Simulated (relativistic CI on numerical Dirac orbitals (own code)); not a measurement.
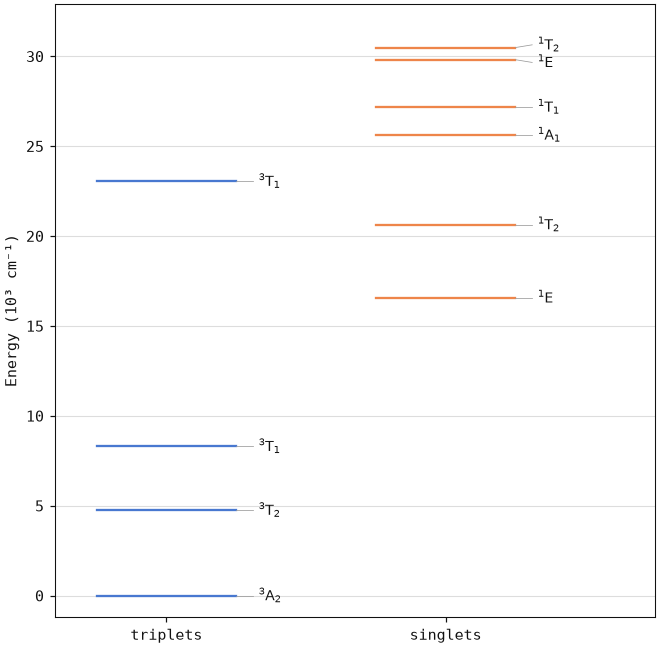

Terms of a d⁸ ion in a cubic field. Parametric ligand-field model of a d shell (Racah B and C, crystal field, no spin-orbit coupling), computed by exact diagonalisation.

> Estimate 10Dq, B and C, and say whether the site is octahedral or tetrahedral.

Octahedral, |10Dq| = 4,750 cm⁻¹, B = 1,140 cm⁻¹, C = 4,370 cm⁻¹. The ground term is ³A₂, with 2.0 electrons in the e pair. Lowest spin-allowed bands: ³T₂ at 4,750 cm⁻¹, ³T₁ at 8,300 cm⁻¹ and ³T₁ at 23,000 cm⁻¹. Lowest spin-forbidden terms: ¹E at 16,600 cm⁻¹ and ¹T₂ at 20,600 cm⁻¹.
